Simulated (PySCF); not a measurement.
# C₆H₁₈Al₂: what the fields show

```yaml
atoms:
  - { symbol: Al, position_ang: [-0.0236, -1.1393, 0.6147] }
  - { symbol: C, position_ang: [-1.6467, -1.9639, 1.3415] }
  - { symbol: C, position_ang: [1.7511, -1.9703, 0.7343] }
  - { symbol: C, position_ang: [0.0398, 0.8077, 1.4944] }
  - { symbol: Al, position_ang: [0.0279, 1.1421, -0.6199] }
  - { symbol: C, position_ang: [-1.5517, 2.2596, -0.9313] }
  - { symbol: C, position_ang: [1.8360, 1.6362, -1.2023] }
  - { symbol: C, position_ang: [-0.4879, -0.7638, -1.4406] }
  - { symbol: H, position_ang: [-2.5470, -1.3533, 1.1610] }
  - { symbol: H, position_ang: [-1.5714, -2.1215, 2.4308] }
  - { symbol: H, position_ang: [-1.8280, -2.9549, 0.8915] }
  - { symbol: H, position_ang: [2.5326, -1.3806, 0.2268] }
  - { symbol: H, position_ang: [2.0708, -2.0929, 1.7836] }
  - { symbol: H, position_ang: [1.7603, -2.9775, 0.2838] }
  - { symbol: H, position_ang: [-0.9575, 1.0277, 1.9049] }
  - { symbol: H, position_ang: [0.6032, 0.2611, 2.2744] }
  - { symbol: H, position_ang: [0.5970, 1.7633, 1.4650] }
  - { symbol: H, position_ang: [-1.4375, 3.2557, -0.4708] }
  - { symbol: H, position_ang: [-2.4709, 1.8118, -0.5186] }
  - { symbol: H, position_ang: [-1.7243, 2.4281, -2.0079] }
  - { symbol: H, position_ang: [2.1580, 2.5970, -0.7652] }
  - { symbol: H, position_ang: [2.5918, 0.8834, -0.9226] }
  - { symbol: H, position_ang: [1.8915, 1.7566, -2.2982] }
  - { symbol: H, position_ang: [-0.0533, -0.3096, -2.3512] }
  - { symbol: H, position_ang: [-1.5795, -0.7925, -1.5781] }
  - { symbol: H, position_ang: [-0.1220, -1.8043, -1.5301] }
```

Geometry: PBE0-D3(BJ)/def2-SVP.

Theory: PBE0/pcSseg-1 Al:pcSseg-2, SCF density, gas phase, non-relativistic (PySCF 2.14.0).

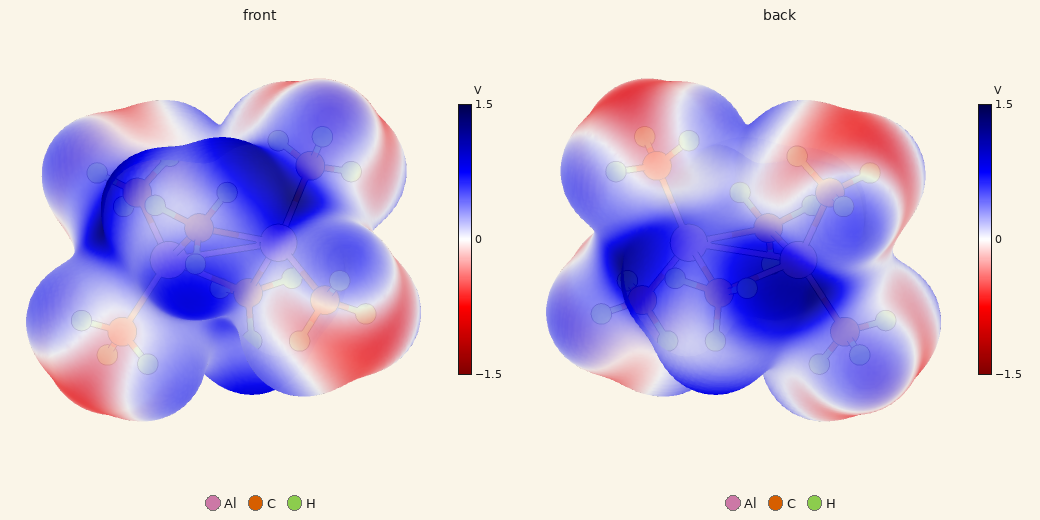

Figure 1. The molecular electrostatic potential painted on the density surface at 0.002 e/bohr³, seen from the front and from behind; red is negative and blue positive.

Describe the electrostatic potential map.

Answer. The most negative region (about −0.6 V) lies over C2, C3, C6 and C7, the most positive (about +1.2 V) over Al1, Al5 and H17.

What dipole moment does the calculation give?

Answer. Its dipole moment is 0.18 D.

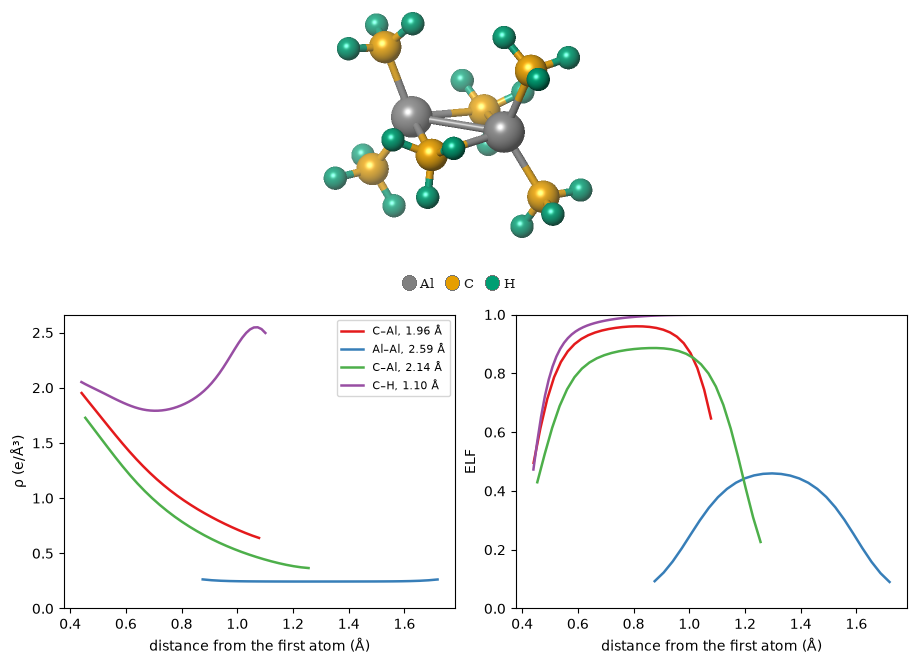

Figure 2. Electron density and electron localisation function along straight lines between neighbouring atoms. The curves leave out the atomic cores. The structure is drawn too.

What can be read from the curves?

Answer. C–Al (1.96 Å): the density is about 0.74 e/Å³ at the midpoint; the ELF peaks at about 0.95 between the atoms: a shared but strongly polarised pair.
Al–Al (2.59 Å): ρ at the midpoint is about 0.24 e/Å³; the ELF is about 0.45 at the midpoint.
C–Al (2.14 Å): ρ is about 0.47 e/Å³ halfway; the ELF peaks at about 0.90 between the atoms: a polar covalent bond.
C–H (1.10 Å): ρ at the midpoint is about 1.9 e/Å³; the ELF climbs to about 1 towards the hydrogen, as it does in any bond to H: a covalent bond by its length.

The PBE0/pcSseg-1 Al:pcSseg-2 NMR shielding run behind this (26 atoms in its input) took 49 s of wall time on 2 threads of Intel Xeon Platinum 8488C, with a peak memory of 2.2 GiB. The host was shared with other jobs, which can slow a run.
